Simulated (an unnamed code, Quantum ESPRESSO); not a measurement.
# Complex bands of BeSe, zinc blende type, lattice constant set to 5.335 Å, part 2 of 3

Aim: how fast states decay in the gap of BeSe, zinc blende type, lattice constant set to 5.335 Å.

Quantum ESPRESSO 7.5; plane-wave DFT, PBE, GBRV ultrasoft pseudopotentials; cross-check by the unnamed code with PAW datasets.

So far. Step 2 (Self-consistent run): The run needed 9 iterations to bring the estimated error under 1e-09 Ry.

The structure was built from a prototype and need not be the compound's stable phase.

### Step 3. Complex bands with pwcond.x

Level of this step: complex band structure by pwcond; plane-wave DFT, PBE, GBRV ultrasoft pseudopotentials (Quantum ESPRESSO).

ikind = 0 solves one period of the crystal for all kz, real and complex, at each energy and k across. ewind and epsproj trim the two-dimensional plane-wave basis; nz1 sets the subslabs.

The input, cbs.in:

```
&inputcond
  outdir = './out'
  prefixl = 'scf'
  band_file = 'cbs'
  ikind = 0
  ewind = 4.0
  epsproj = 1e-05
  nz1 = 7
  energy0 = 4.48
  denergy = -0.16
/
4
  0.00000000 0.00000000 1.00000000
  0.50000000 0.00000000 1.00000000
  0.50000000 0.50000000 1.00000000
  0.25000000 0.00000000 1.00000000
41
```

The run is started by

```
$ OMP_NUM_THREADS=1 mpirun -n 2 pwcond.x -in cbs.in > cbs.out
```

The log of the run:

```text
[banner, memory and clock lines left out]
Program PWCOND v.7.5 starts

          URL

     ./out/scf.save/

     IMPORTANT: XC functional enforced from input :
     Exchange-correlation= PBE
                           (   1   4   3   4   0   0   0)
     Any further DFT definition will be discarded
     Please, verify this is what you really want

     Reading collected, re-writing distributed wavefunctions

===== INPUT FILE containing the left lead =====

     GEOMETRY:

     lattice parameter (alat)  =       7.1288  a.u.
     the volume                =     512.3537 (a.u.)^3
     the cross section         =      50.8202 (a.u.)^2
     l of the unit cell        =       1.4142 (alat)
     number of atoms/cell      =            4
     number of atomic types    =            2

     crystal axes: (cart. coord. in units of alat)
               a(1) = (  1.0000  0.0000  0.0000 )
               a(2) = (  0.0000  1.0000  0.0000 )
               a(3) = (  0.0000  0.0000  1.4142 )

   Cartesian axes

     site n.     atom                  positions (alat units)
          1        Be     tau(  1)=(  0.0000  0.0000  1.4142  )
          2        Se     tau(  2)=(  0.5000  0.0000  0.3536  )
          3        Be     tau(  3)=(  0.5000  0.5000  0.7071  )
          4        Se     tau(  4)=(  0.0000  0.5000  1.0607  )

     nr1s                      =           30
     nr2s                      =           30
     nr3s                      =           45
     nr1sx                     =           30
     nr2sx                     =           30
     nr3sx                     =           45
     nr1                       =           36
     nr2                       =           36
     nr3                       =           45
     nr1x                      =           36
     nr2x                      =           36
     nr3x                      =           45

 _______________________________
  Radii of nonlocal spheres:

     type       ibeta     ang. mom.          radius (alat units)
       Be         1         0                    0.2267
       Be         2         0                    0.2267
       Be         3         0                    0.2267
       Be         4         1                    0.2267
       Be         5         1                    0.2267
       Be         6         2                    0.2267
       Se         1         0                    0.2536
       Se         2         0                    0.2536
       Se         3         1                    0.2536
       Se         4         1                    0.2536
       Se         5         2                    0.2536
       Se         6         2                    0.2536
----- General information -----

----- Complex band structure calculation -----

     nrx                       =           30
     nry                       =           30
     nz1                       =            7

     energy0               =         4.5E+00
     denergy               =        -1.6E-01
     nenergy               =         41
     ecut2d                =         4.0E+01
     ewind                 =         4.0E+00
     epsproj               =         1.0E-05

     number of k_|| points=    4
                       cryst. coord.
        k(    1) = (   0.0000000   0.0000000), wk =   0.2500000
        k(    2) = (   0.5000000   0.0000000), wk =   0.2500000
        k(    3) = (   0.5000000   0.5000000), wk =   0.2500000
        k(    4) = (   0.2500000   0.0000000), wk =   0.2500000
----- Information about left lead -----

     nocros                   =           14
     noins                    =           50
     norb                     =           78
     norbf                    =           78
     nrz                      =           45

      iorb      type   ibeta   ang. mom.   m       position (alat)
        1        1       1        0        1   taunew(   1)=(  0.0000  0.0000  0.0000)
        2        1       2        0        1   taunew(   2)=(  0.0000  0.0000  0.0000)
        3        1       3        0        1   taunew(   3)=(  0.0000  0.0000  0.0000)
        4        1       4        1        1   taunew(   4)=(  0.0000  0.0000  0.0000)
        5        1       4        1        2   taunew(   5)=(  0.0000  0.0000  0.0000)
        6        1       4        1        3   taunew(   6)=(  0.0000  0.0000  0.0000)
        7        1       5        1        1   taunew(   7)=(  0.0000  0.0000  0.0000)
        8        1       5        1        2   taunew(   8)=(  0.0000  0.0000  0.0000)
        9        1       5        1        3   taunew(   9)=(  0.0000  0.0000  0.0000)
       10        1       6        2        1   taunew(  10)=(  0.0000  0.0000  0.0000)
       11        1       6        2        2   taunew(  11)=(  0.0000  0.0000  0.0000)
       12        1       6        2        3   taunew(  12)=(  0.0000  0.0000  0.0000)
       13        1       6        2        4   taunew(  13)=(  0.0000  0.0000  0.0000)
       14        1       6        2        5   taunew(  14)=(  0.0000  0.0000  0.0000)
       15        2       1        0        1   taunew(  15)=(  0.5000  0.0000  0.3536)
       16        2       2        0        1   taunew(  16)=(  0.5000  0.0000  0.3536)
       17        2       3        1        1   taunew(  17)=(  0.5000  0.0000  0.3536)
       18        2       3        1        2   taunew(  18)=(  0.5000  0.0000  0.3536)
       19        2       3        1        3   taunew(  19)=(  0.5000  0.0000  0.3536)
       20        2       4        1        1   taunew(  20)=(  0.5000  0.0000  0.3536)
       21        2       4        1        2   taunew(  21)=(  0.5000  0.0000  0.3536)
       22        2       4        1        3   taunew(  22)=(  0.5000  0.0000  0.3536)
       23        2       5        2        1   taunew(  23)=(  0.5000  0.0000  0.3536)
       24        2       5        2        2   taunew(  24)=(  0.5000  0.0000  0.3536)
       25        2       5        2        3   taunew(  25)=(  0.5000  0.0000  0.3536)
       26        2       5        2        4   taunew(  26)=(  0.5000  0.0000  0.3536)
       27        2       5        2        5   taunew(  27)=(  0.5000  0.0000  0.3536)
       28        2       6        2        1   taunew(  28)=(  0.5000  0.0000  0.3536)
       29        2       6        2        2   taunew(  29)=(  0.5000  0.0000  0.3536)
       30        2       6        2        3   taunew(  30)=(  0.5000  0.0000  0.3536)
       31        2       6        2        4   taunew(  31)=(  0.5000  0.0000  0.3536)
       32        2       6        2        5   taunew(  32)=(  0.5000  0.0000  0.3536)
       33        1       1        0        1   taunew(  33)=(  0.5000  0.5000  0.7071)
[...]
63        2       6        2        4   taunew(  63)=(  0.0000  0.5000  1.0607)
       64        2       6        2        5   taunew(  64)=(  0.0000  0.5000  1.0607)
       65        1       1        0        1   taunew(  65)=(  0.0000  0.0000  1.4142)
       66        1       2        0        1   taunew(  66)=(  0.0000  0.0000  1.4142)
       67        1       3        0        1   taunew(  67)=(  0.0000  0.0000  1.4142)
       68        1       4        1        1   taunew(  68)=(  0.0000  0.0000  1.4142)
       69        1       4        1        2   taunew(  69)=(  0.0000  0.0000  1.4142)
       70        1       4        1        3   taunew(  70)=(  0.0000  0.0000  1.4142)
       71        1       5        1        1   taunew(  71)=(  0.0000  0.0000  1.4142)
       72        1       5        1        2   taunew(  72)=(  0.0000  0.0000  1.4142)
       73        1       5        1        3   taunew(  73)=(  0.0000  0.0000  1.4142)
       74        1       6        2        1   taunew(  74)=(  0.0000  0.0000  1.4142)
       75        1       6        2        2   taunew(  75)=(  0.0000  0.0000  1.4142)
       76        1       6        2        3   taunew(  76)=(  0.0000  0.0000  1.4142)
       77        1       6        2        4   taunew(  77)=(  0.0000  0.0000  1.4142)
       78        1       6        2        5   taunew(  78)=(  0.0000  0.0000  1.4142)
    k slab    z(k)  z(k+1)     crossing(iorb=1,norb)
    1   0.0000 0.0314 0.0314   111111111111110000000000000000000000000000000000000000000000000000000000000000
    2   0.0314 0.0629 0.0314   111111111111110000000000000000000000000000000000000000000000000000000000000000
    3   0.0629 0.0943 0.0314   111111111111110000000000000000000000000000000000000000000000000000000000000000
    4   0.0943 0.1257 0.0314   111111111111111111111111111111110000000000000000000000000000000000000000000000
    5   0.1257 0.1571 0.0314   111111111111111111111111111111110000000000000000000000000000000000000000000000
    6   0.1571 0.1886 0.0314   111111111111111111111111111111110000000000000000000000000000000000000000000000
    7   0.1886 0.2200 0.0314   111111111111111111111111111111110000000000000000000000000000000000000000000000
    8   0.2200 0.2514 0.0314   111111111111111111111111111111110000000000000000000000000000000000000000000000
    9   0.2514 0.2828 0.0314   000000000000001111111111111111110000000000000000000000000000000000000000000000
   10   0.2828 0.3143 0.0314   000000000000001111111111111111110000000000000000000000000000000000000000000000
   11   0.3143 0.3457 0.0314   000000000000001111111111111111110000000000000000000000000000000000000000000000
   12   0.3457 0.3771 0.0314   000000000000001111111111111111110000000000000000000000000000000000000000000000
   13   0.3771 0.4086 0.0314   000000000000001111111111111111110000000000000000000000000000000000000000000000
   14   0.4086 0.4400 0.0314   000000000000001111111111111111110000000000000000000000000000000000000000000000
   15   0.4400 0.4714 0.0314   000000000000001111111111111111110000000000000000000000000000000000000000000000
   16   0.4714 0.5028 0.0314   000000000000001111111111111111111111111111111100000000000000000000000000000000
   17   0.5028 0.5343 0.0314   000000000000001111111111111111111111111111111100000000000000000000000000000000
   18   0.5343 0.5657 0.0314   000000000000001111111111111111111111111111111100000000000000000000000000000000
   19   0.5657 0.5971 0.0314   000000000000001111111111111111111111111111111100000000000000000000000000000000
   20   0.5971 0.6285 0.0314   000000000000001111111111111111111111111111111100000000000000000000000000000000
   21   0.6285 0.6600 0.0314   000000000000000000000000000000001111111111111100000000000000000000000000000000
   22   0.6600 0.6914 0.0314   000000000000000000000000000000001111111111111100000000000000000000000000000000
   23   0.6914 0.7228 0.0314   000000000000000000000000000000001111111111111100000000000000000000000000000000
   24   0.7228 0.7542 0.0314   000000000000000000000000000000001111111111111100000000000000000000000000000000
   25   0.7542 0.7857 0.0314   000000000000000000000000000000001111111111111100000000000000000000000000000000
   26   0.7857 0.8171 0.0314   000000000000000000000000000000001111111111111111111111111111111100000000000000
   27   0.8171 0.8485 0.0314   000000000000000000000000000000001111111111111111111111111111111100000000000000
   28   0.8485 0.8800 0.0314   000000000000000000000000000000001111111111111111111111111111111100000000000000
   29   0.8800 0.9114 0.0314   000000000000000000000000000000001111111111111111111111111111111100000000000000
   30   0.9114 0.9428 0.0314   000000000000000000000000000000001111111111111111111111111111111100000000000000
   31   0.9428 0.9742 0.0314   000000000000000000000000000000000000000000000011111111111111111100000000000000
   32   0.9742 1.0057 0.0314   000000000000000000000000000000000000000000000011111111111111111100000000000000
   33   1.0057 1.0371 0.0314   000000000000000000000000000000000000000000000011111111111111111100000000000000
   34   1.0371 1.0685 0.0314   000000000000000000000000000000000000000000000011111111111111111100000000000000
   35   1.0685 1.0999 0.0314   000000000000000000000000000000000000000000000011111111111111111100000000000000
   36   1.0999 1.1314 0.0314   000000000000000000000000000000000000000000000011111111111111111100000000000000
   37   1.1314 1.1628 0.0314   000000000000000000000000000000000000000000000011111111111111111100000000000000
   38   1.1628 1.1942 0.0314   000000000000000000000000000000000000000000000011111111111111111111111111111111
   39   1.1942 1.2257 0.0314   000000000000000000000000000000000000000000000011111111111111111111111111111111
   40   1.2257 1.2571 0.0314   000000000000000000000000000000000000000000000011111111111111111111111111111111
   41   1.2571 1.2885 0.0314   000000000000000000000000000000000000000000000011111111111111111111111111111111
   42   1.2885 1.3199 0.0314   000000000000000000000000000000000000000000000011111111111111111111111111111111
   43   1.3199 1.3514 0.0314   000000000000000000000000000000000000000000000000000000000000000011111111111111
   44   1.3514 1.3828 0.0314   000000000000000000000000000000000000000000000000000000000000000011111111111111
   45   1.3828 1.4142 0.0314   000000000000000000000000000000000000000000000000000000000000000011111111111111
 ngper, shell number =          161          25
 ngper, n2d =          161         126
---  E-Ef =    4.4800000  k =    0.0000000   0.0000000
---  ie =          1  ik =          1
 Nchannels of the left tip =            1
 Right moving states:
   k1(2pi/a)   k2(2pi/a)   E-Ef (eV)
   0.2029569   0.0000000   4.4800000
 Left moving states:
   k1(2pi/a)   k2(2pi/a)   E-Ef (eV)
  -0.2029569   0.0000000   4.4800000

---  E-Ef =    4.3200000  k =    0.0000000   0.0000000
---  ie =          2  ik =          1
 Nchannels of the left tip =            3
 Right moving states:
   k1(2pi/a)   k2(2pi/a)   E-Ef (eV)
   0.1158104   0.0000000   4.3200000
   0.2174391  -0.0000000   4.3200000
  -0.3116688   0.0000000   4.3200000
 Left moving states:
   k1(2pi/a)   k2(2pi/a)   E-Ef (eV)
  -0.1158104   0.0000000   4.3200000
  -0.2174391  -0.0000000   4.3200000
   0.3116688   0.0000000   4.3200000
[... further energies and points left out ...]
---  E-Ef =   -1.7600000  k =    0.2500000   0.0000000
---  ie =         40  ik =          4
 Nchannels of the left tip =            2
 Right moving states:
   k1(2pi/a)   k2(2pi/a)   E-Ef (eV)
   0.2142188   0.0000000  -1.7600000
   0.3992544  -0.0000000  -1.7600000
 Left moving states:
   k1(2pi/a)   k2(2pi/a)   E-Ef (eV)
  -0.2142188   0.0000000  -1.7600000
  -0.3992544  -0.0000000  -1.7600000

---  E-Ef =   -1.9200000  k =    0.2500000   0.0000000
---  ie =         41  ik =          4
 Nchannels of the left tip =            1
 Right moving states:
   k1(2pi/a)   k2(2pi/a)   E-Ef (eV)
   0.3707843   0.0000000  -1.9200000
 Left moving states:
   k1(2pi/a)   k2(2pi/a)   E-Ef (eV)
  -0.3707843  -0.0000000  -1.9200000

Note: The following floating-point exceptions are signalling: IEEE_UNDERFLOW_FLAG
Note: The following floating-point exceptions are signalling: IEEE_UNDERFLOW_FLAG
```

Read from the output:

- peak of the smallest κ at the zone centre: 0.222 Å⁻¹
- energy of the peak at the zone centre: 1.76 eV
- peak of the smallest κ at (1/2, 0): 0.314 Å⁻¹
- peak of the smallest κ at (1/4, 0): 0.312 Å⁻¹

K across = (0, 0) in the cell's reciprocal vectors; values within 0.0025 1/Å of each other count once, columns are sorted by size at each energy, a dash where no further value was kept. Table of Im kz of the slowest decaying states by energy, zero at the highest filled level of the SCF mesh:

| energy (eV) | decay 1 (Å⁻¹) | decay 2 (Å⁻¹) | decay 3 (Å⁻¹) |
| --- | --- | --- | --- |
| -1.92 | 0.896 | 1.57 | 1.79 |
| -1.60 | 0.867 | 1.52 | 1.76 |
| -1.12 | 0.823 | 1.45 | 1.73 |
| -0.80 | 0.792 | 1.40 | 1.71 |
| -0.48 | 0.761 | 1.35 | 1.69 |
| 0.00 | 0.01 | 0.71 | 1.27 |
| 0.32 | 0.13 | 0.201 | 0.675 |
| 0.64 | 0.173 | 0.269 | 0.637 |
| 1.12 | 0.208 | 0.326 | 0.573 |
| 1.44 | 0.219 | 0.348 | 0.525 |
| 1.92 | 0.221 | 0.366 | 0.438 |
| 2.24 | 0.215 | 0.362 | 0.369 |
| 2.56 | 0.201 | 0.254 | 0.366 |
| 3.04 | 0.161 | 0.352 | 0.6 |
| 3.36 | 0.112 | 0.335 | 0.5 |
| 3.68 | 0.312 | 0.388 | 1.37 |
| 4.16 | 0.145 | 0.262 | 1.33 |
| 4.48 | 0.071 | 0.213 | 1.3 |

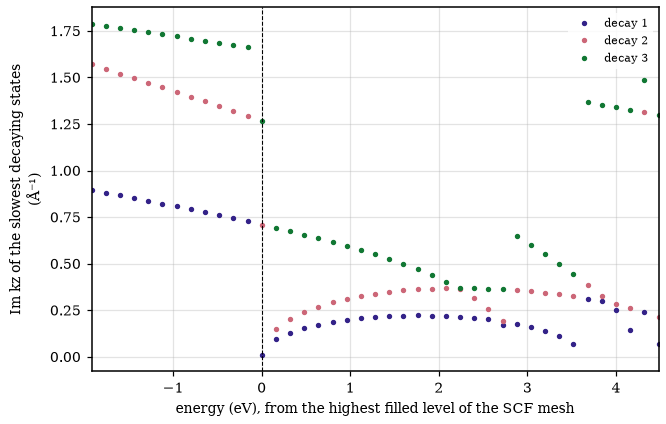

Im kz of the slowest decaying states, plotted against energy.

K across = (0, 0) in the cell's reciprocal vectors. The Re kz of states that move upwards by energy, zero at the highest filled level of the SCF mesh:

| energy (eV) | channel 1 (Å⁻¹) | channel 2 (Å⁻¹) | channel 3 (Å⁻¹) |
| --- | --- | --- | --- |
| -1.92 | -0.445 | 0.371 | 0.371 |
| -1.44 | -0.360 | 0.573 | 0.573 |
| -0.96 | -0.443 | -0.443 | -0.275 |
| -0.48 | -0.285 | -0.285 | -0.181 |
| 0.00 | - | - | - |
| 0.48 | - | - | - |
| 0.96 | - | - | - |
| 1.60 | - | - | - |
| 2.08 | - | - | - |
| 2.56 | - | - | - |
| 3.04 | 0.232 | - | - |
| 3.52 | 0.459 | - | - |
| 4.00 | -0.522 | 0.164 | - |
| 4.48 | 0.239 | - | - |

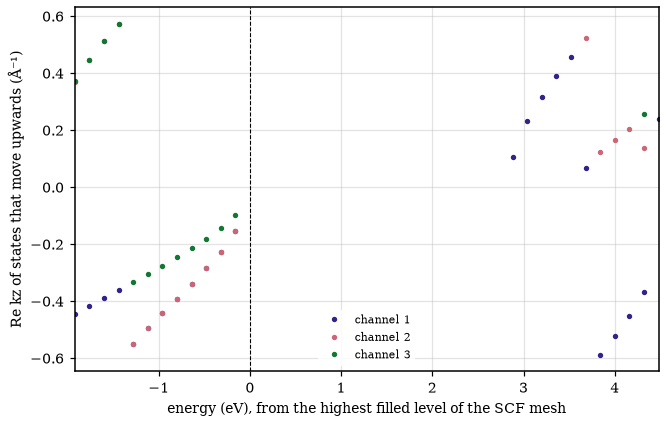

Re kz of states that move upwards, plotted against energy.

K across = (1/2, 0) in the cell's reciprocal vectors; values within 0.0025 1/Å of each other count once, columns are sorted by size at each energy, a dash where no further value was kept. Im kz of the slowest decaying states against energy, zero at the highest filled level of the SCF mesh:

```
energy (eV)  decay 1 (Å⁻¹)  decay 2 (Å⁻¹)  decay 3 (Å⁻¹)
      -1.92          0.856           1.40            2.3
      -1.44          0.689           1.35           2.27
      -0.96           1.30           2.23           2.29
      -0.48          0.185          0.606           1.25
       0.00          0.249          0.695           1.20
       0.48          0.286          0.728           1.14
       0.96          0.306          0.737           1.08
       1.60          0.314          0.727           1.00
       2.08          0.306          0.708          0.938
       2.56          0.286          0.681           0.87
       3.04           0.25          0.647          0.796
       3.52          0.186          0.605          0.714
       4.00          0.554          0.618           1.80
       4.48          0.492          0.495           1.75
```

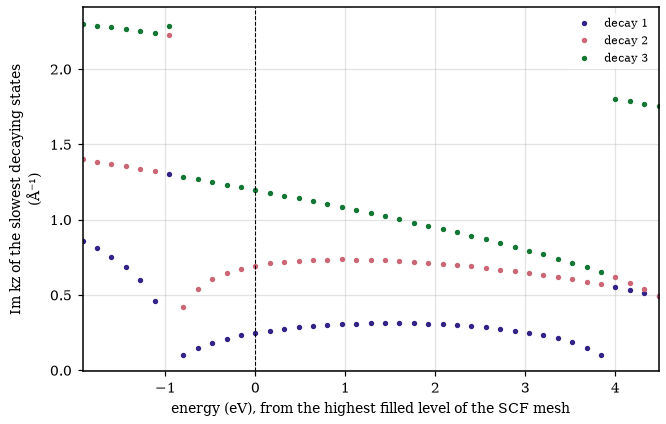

Im kz of the slowest decaying states, plotted against energy.

K across = (1/2, 1/2) in the cell's reciprocal vectors; values within 0.0025 1/Å of each other count once, columns are sorted by size at each energy, a dash where no further value was kept. Table of Im kz of the slowest decaying states by energy, zero at the highest filled level of the SCF mesh:

| energy (eV) | decay 1 (Å⁻¹) | decay 2 (Å⁻¹) | decay 3 (Å⁻¹) |
| --- | --- | --- | --- |
| -1.440 | 0.327 | 2.03 | 2.17 |
| -0.960 | 0.361 | 0.377 | 2.00 |
| -0.480 | 0.372 | 0.406 | 1.97 |
| 0.000 | 0.369 | 0.421 | 1.94 |
| 0.480 | 0.356 | 0.425 | 1.91 |
| 0.960 | 0.332 | 0.42 | 1.88 |
| 1.440 | 0.297 | 0.407 | 1.85 |
| 1.920 | 0.249 | 0.386 | 1.82 |
| 2.560 | 0.142 | 0.344 | 1.77 |
| 3.040 | 0.3 | 1.74 | 1.85 |
| 3.520 | 0.239 | 1.7 | 1.82 |
| 4.000 | 0.142 | 1.66 | 1.78 |

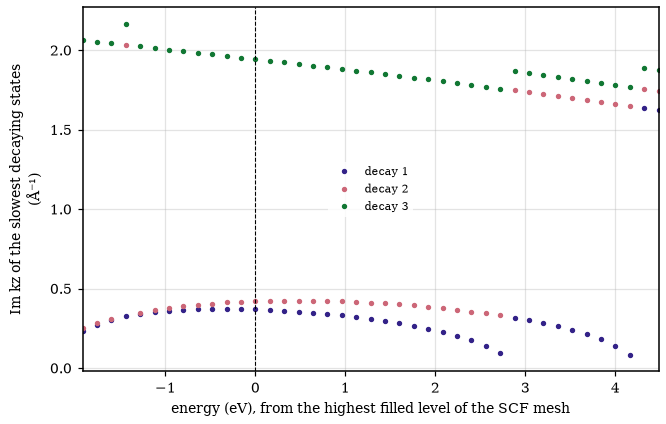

Im kz of the slowest decaying states, plotted against energy.

K across = (1/4, 0) in the cell's reciprocal vectors; values within 0.0025 1/Å of each other count once, columns are sorted by size at each energy, a dash where no further value was kept. Im kz of the slowest decaying states against energy, zero at the highest filled level of the SCF mesh:

```csv
energy (eV),decay 1 (Å⁻¹),decay 2 (Å⁻¹),decay 3 (Å⁻¹)
-1.92,0.077,0.092,1.15
-1.44,0.118,1.09,1.41
-0.96,1.04,1.37,1.59
-0.48,0.068,0.987,1.32
0.00,0.207,0.22,0.931
0.48,0.264,0.368,0.872
0.96,0.295,0.447,0.81
1.60,0.312,0.507,0.72
2.08,0.309,0.533,0.644
2.56,0.294,0.546,0.557
3.04,0.265,0.449,0.547
3.52,0.214,0.292,0.535
4.00,0.107,0.503,0.781
4.48,0.443,0.726,0.876
```

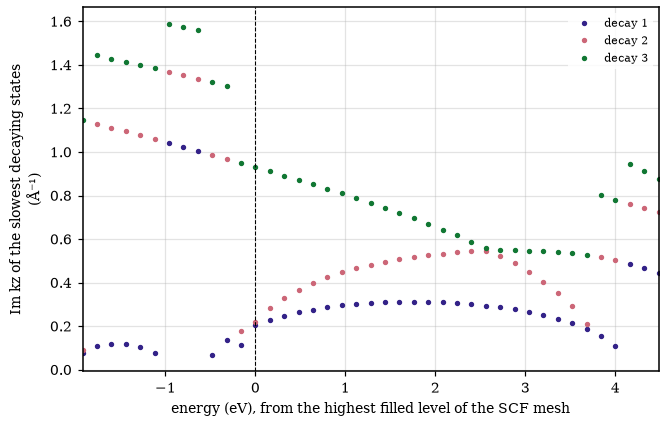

Im kz of the slowest decaying states, plotted against energy.

(Continued in part 3 of 3.)

[Logs are printed without paths, hosts, clocks, repeated set-up lines and the standing remarks that a program may print on its own settings, such as how far it seeks lower states.]

[Hosts, paths, dates, database ids (printed as entryN), source tags and the programs' standing remarks are cut or masked in the printed files.]

[Maps of the electrostatic potential energy from the unnamed code leave out the sawtooth potential of an applied field or a dipole correction, so their vacuum need not be flat; planar profiles and work functions include it.]
